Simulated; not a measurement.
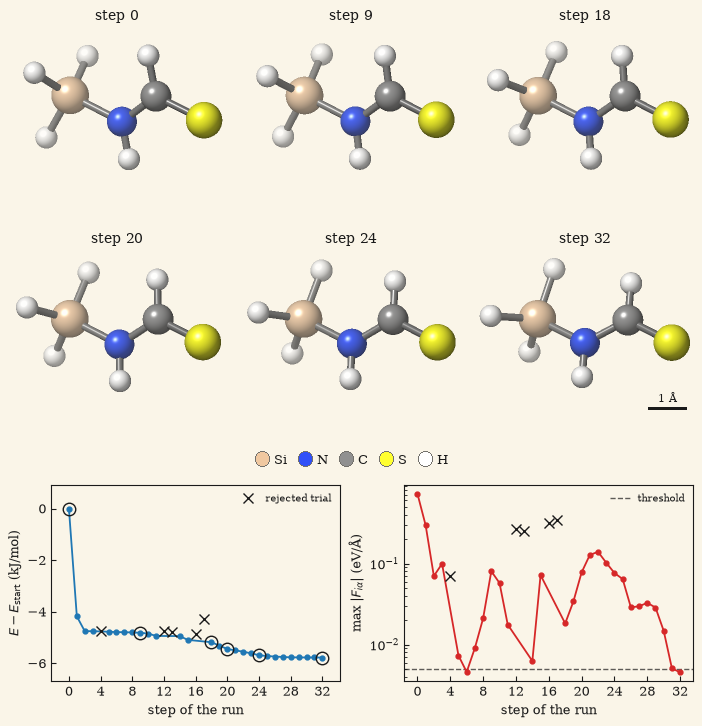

Frames of a relaxation of CH5NSSi, marked on the history of the run. A ball-and-stick model, seen at a tilt.

The start comes from PBE-D4/def2-SVP.

Computed with RKS PBE0-D4/def2-TZVP. (force threshold 0.005 eV/Å; at most 150 steps)

> Describe the path.

The atom that moves furthest after the best rigid fit is an H atom (0.81 Å). By element the largest moves are H 0.81 Å, N 0.25 Å, C 0.24 Å, S 0.06 Å, Si 0.06 Å. Among the contacts that change: N–Si 1.786 → 1.753 Å, C–H 1.115 → 1.093 Å, H–Si 1.503 → 1.483 Å, C–S 1.645 → 1.628 Å. Bond angles that change, for instance: N–Si–H 105.5° → 109.9°, N–Si–H 109.8° → 105.9°, H–Si–H 109.1° → 111.1°. Among other motions, groups turn about N–Si by about 55°. The energy falls by 5.77 kJ/mol in 27 accepted moves (32 points after the start). Largest force component: 0.73 eV/Å at the start, 0.0045 eV/Å at the end. The line search rejected the trial steps at points 4, 12, 13, 16, 17 of the run, counted from 0. The forces were under the threshold at step 6 (counted from 0), but the run went on from there. From step 0 to 9: an H atom moves most (0.15 Å), energy −4.82 kJ/mol. From step 9 to 18: H atoms move most (0.17 Å), energy −0.37 kJ/mol. From step 18 to 20: an H atom moves most (0.18 Å), energy −0.26 kJ/mol. From step 20 to 24: an H atom moves most (0.20 Å), energy −0.24 kJ/mol. From step 24 to 32: an H atom moves most (0.14 Å), energy −0.09 kJ/mol.

```
step  E − E(0), kJ/mol  largest force component, eV/Å      note
   0              0.00                         0.7266          
   1             -4.18                         0.2966          
   2             -4.75                         0.0701          
   3             -4.75                         0.0993          
   4             -4.74                         0.0694  rejected
   5             -4.77                         0.0073          
   6             -4.79                         0.0046          
   7             -4.79                         0.0091          
   8             -4.80                         0.0210          
   9             -4.82                         0.0803          
  10             -4.85                         0.0575          
  11             -4.94                         0.0176          
  12             -4.74                         0.2643  rejected
  13             -4.79                         0.2500  rejected
  15             -5.09                         0.0720          
  16             -4.85                         0.3142  rejected
  17             -4.28                         0.3471  rejected
  18             -5.18                         0.0182          
  19             -5.31                         0.0341          
  20             -5.45                         0.0776          
  22             -5.55                         0.1394          
  23             -5.61                         0.1024          
  24             -5.69                         0.0764          
  25             -5.72                         0.0644          
  26             -5.74                         0.0288          
  27             -5.75                         0.0297          
  29             -5.77                         0.0287          
  30             -5.77                         0.0148          
  31             -5.77                         0.0051          
  32             -5.77                         0.0045
```

Time and hardware: the PBE0-D4/def2-TZVP relaxation behind this (9 atoms in its input) took 2.1 min (wall time) on 2 threads of Arm Neoverse V2. The command was `dft run in.yaml --threads 2 --pin off --events-out ev --progress --plain --max-ram 4352MiB`. The host was shared with other jobs. The program was a development build.
